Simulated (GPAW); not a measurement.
# Transmission: Li chain with a Na atom on top of one atom

The transmission of a Li chain with a Na atom on top of one atom, at zero bias (PBE in GPAW, DZP basis). The grey steps count the channels that the perfect lead has open at each energy, the most that could pass. The atoms stand where they were built, without relaxation. Both spins are treated alike.

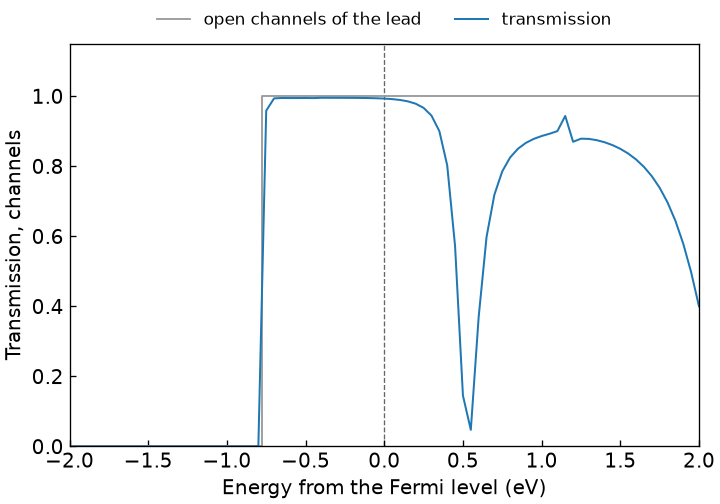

At the Fermi level the lead offers one channel for each spin, of which 0.993 gets through. That makes a conductance of 0.993 G₀ (G₀ = 2e²/h). The leads are straight, evenly spaced chains, which a free chain of such atoms needn't be.

Unless a measurement is named, the values are calculated.

Measured cost: 25 s on 1 thread of Arm Neoverse V2, shared host (GPAW, transmission, PBE, LCAO, NaLi11, 12 atoms, k-mesh 1×1×3, basis dzp, transverse mesh 1×1).
